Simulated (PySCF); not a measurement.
## Electronic structure of Al2F4H4P2 ((F2Al-mu-PH2)2) in real space

Input file:

```
{"job": {"kind": "nmr", "xc": "PBE0", "basis": {"default": "pcSseg-1", "Al": "pcSseg-2"}}, "charge": 0, "multiplicity": 1}
Al     1.210333    -1.264044    -0.249817
F      1.718727    -2.176309     1.046682
F      1.815256    -1.512890    -1.780558
P      1.230914     1.098067     0.307587
Al    -1.190088     1.249491     0.255851
F     -1.797690     1.497238     1.786073
F     -1.699930     2.167307    -1.036067
P     -1.210326    -1.113380    -0.299191
H      1.909237     1.931393    -0.611253
H      1.842624     1.432604     1.537561
H     -1.822099    -1.450657    -1.528468
H     -1.891498    -1.941571     0.622590
```

Command:

```sh
OMP_NUM_THREADS=1 python probes_run.py task.json out
```

Geometry: PBE0-D3(BJ)/def2-SVP.

All numbers below come from PBE0/pcSseg-1 Al:pcSseg-2, SCF density, gas phase, non-relativistic (PySCF 2.14.0).

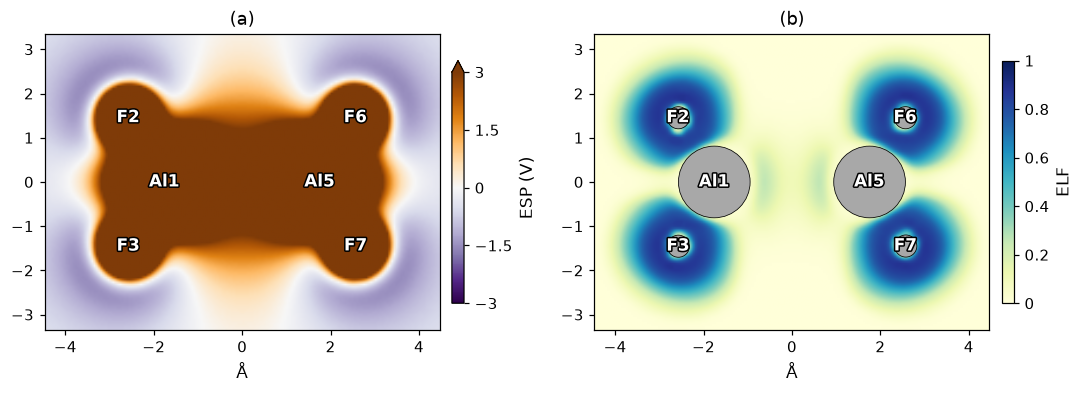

Figure 1. (a) molecular electrostatic potential; (b) ELF on the plane of atoms F2, Al1 and F3. Grey discs cover the atomic cores in the ELF map.

Question: Read the bonding off the picture.

Answer: The plane passes through Al and F nuclei.
Al–F (1.66 Å): the ELF peaks at about 0.85 in the valence shell of F, 0.5 Å from its nucleus, and is about 0.35 at the midpoint.
The ELF also peaks beside F3, F7, F2 and F6, away from the bonds: lone-pair regions.
In this plane, outside the dense part of the molecule, the potential is most negative (−1.5 V) near F2, F3, F6 and F7.

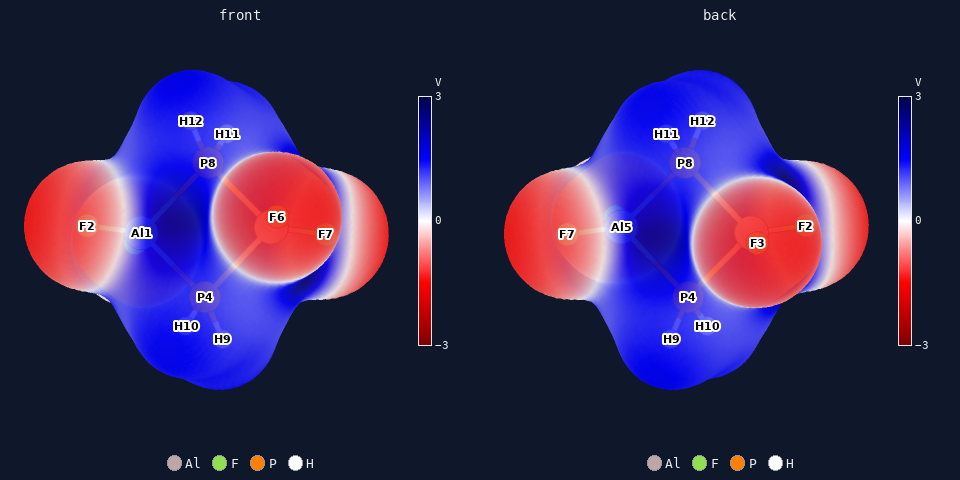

Figure 2. The molecular electrostatic potential painted on the density surface at 0.002 e/bohr³, seen from the front and from behind; the colour scale runs from red (negative) to blue (positive).

Question: Describe the electrostatic potential map.

Answer: The most negative region (about −1.3 V) lies over F2, F3, F6 and F7, the most positive (about +2.4 V) over Al1 and Al5.

The PBE0/pcSseg-1 Al:pcSseg-2 NMR shielding run behind this (12 atoms in its input) needed 41 s on one thread of Arm Neoverse V1, with a peak memory of 1.1 GiB. The host was shared, so the time is rough.
